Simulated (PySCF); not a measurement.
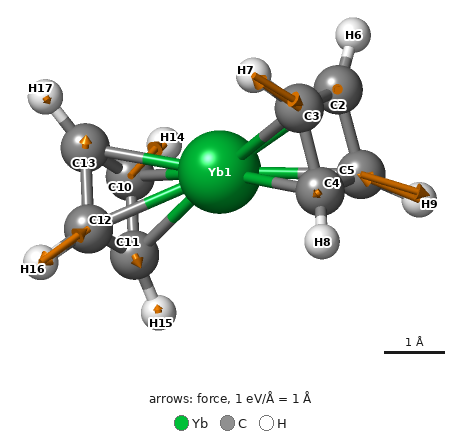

Starting geometry of C8H8Yb (charge −1) with the computed forces as orange arrows. The picture is a ball-and-stick view, seen at a tilt.

The start is a saddle point found before, displaced along its imaginary mode.

Level of theory: RKS BP86, Yb lcecp-1-SVP with ECP59, C def2-SVP, H def2-SVP; non-relativistic Hamiltonian with scalar-relativistic core potentials; density fitting in PySCF.

Input file:
```
mol = gto.M(atom='''
Yb    -0.00329    -0.00205     0.00000
C      1.00013     0.29523     2.30331
C     -0.26659     0.99829     2.36837
C     -1.00752    -0.25376     2.27195
C      0.28240    -1.00936     2.20689
H      2.05885     0.57583     2.42912
H     -0.56983     2.09850     2.20990
H     -2.04790    -0.54746     2.48220
H      0.55346    -2.00826     2.70142
C      0.99723    -0.27655    -2.36701
C     -0.25240    -1.00470    -2.30917
C     -1.01043     0.27245    -2.20825
C      0.29659     1.00295    -2.26610
H      2.09629    -0.57524    -2.22338
H     -0.55252    -2.06836    -2.37110
H     -2.01047     0.54805    -2.68793
H      0.57077     2.03840    -2.54021''',
    basis={'Yb': 'lcecp-1-SVP', 'C': 'def2-SVP', 'H': 'def2-SVP'},
    ecp={'Yb': 'lcecp-1-SVP'},
    charge=-1, spin=0)
mf = dft.RKS(mol, xc='B88,P86')
mf.grids.atom_grid = (50, 194)  # f atoms: at least (60, 302), unpruned
mf = mf.density_fit()  # Yb AutoAux, C def2-universal-JKFIT, H def2-universal-JKFIT
mf.conv_tol = 1e-08; mf.max_cycle = 55
mf.kernel(dm0)
# quasi-Newton relaxation in Cartesian coordinates to a largest gradient under 0.00045 Eh/bohr, steps kept in the point group
```

Launched with:
```bash
OMP_NUM_THREADS=4 python run.py
```

Question: What follows when this structure is relaxed?

Answer: It isn't relaxed: the largest force vector, on C5, is 1.28 eV/Å. The final displacements have little in common with the starting forces (cosine between the two patterns 0.07). After 33 geometry steps the energy has fallen by 4.13 kcal/mol. The largest force component goes from 1.1 to 0.014 eV/Å. H6 moves most after the best rigid fit: 0.71 Å. By element the largest moves are H 0.71 Å, Yb 0.56 Å, C 0.35 Å. Among the contacts that change: Yb1–C4 2.497 → 2.439 Å, C3–H7 1.152 → 1.105 Å, Yb1–C2 2.530 → 2.575 Å, C10–H14 1.148 → 1.105 Å. Bond angles that change, for instance: Yb1–C4–H8 125.5° → 139.1°, Yb1–C2–H6 121.0° → 111.2°, Yb1–C5–H9 140.9° → 132.2°.

Limits of the set-up: the basis has no diffuse functions, which an anion needs.

Timing: the PySCF run behind this (17 atoms in its input) took 4.5 min of wall time on 4 threads of Arm Neoverse V2. The host was shared with other jobs, which can slow a run.
